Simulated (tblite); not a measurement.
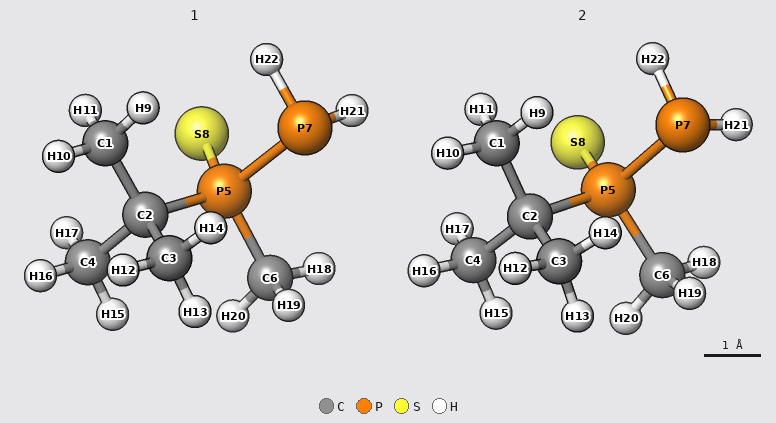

Two geometries of C5H14P2S, drawn at one scale. One is the start of a relaxation, the other its converged end. A ball-and-stick model, seen at a tilt.

Method: tblite 0.8.0, GFN2-xTB geometry optimisation, gas phase. 

### Which geometry has the lower energy?

Structure 2 is the relaxed one. The largest move after the best rigid fit is that of H21, 0.36 Å. By element the largest moves are H 0.36 Å, S 0.28 Å, P 0.25 Å, C 0.10 Å. Among the contacts that change: P5–P7 2.156 → 2.205 Å, C2–P5 1.844 → 1.884 Å, P5–C6 1.804 → 1.843 Å, C1–C2 1.557 → 1.525 Å. Among the angles between lasting bonds that change: P7–P5–S8 106.3° → 116.3°, P5–P7–H21 97.2° → 89.8°, C2–P5–P7 109.7° → 103.4°. Over 95 geometry steps the energy falls by 7.82 kcal/mol. Cost: 1.6 s on 1 thread of Intel(R) Xeon(R) Platinum 8259CL CPU @ 2.50GHz, with other jobs on the host.
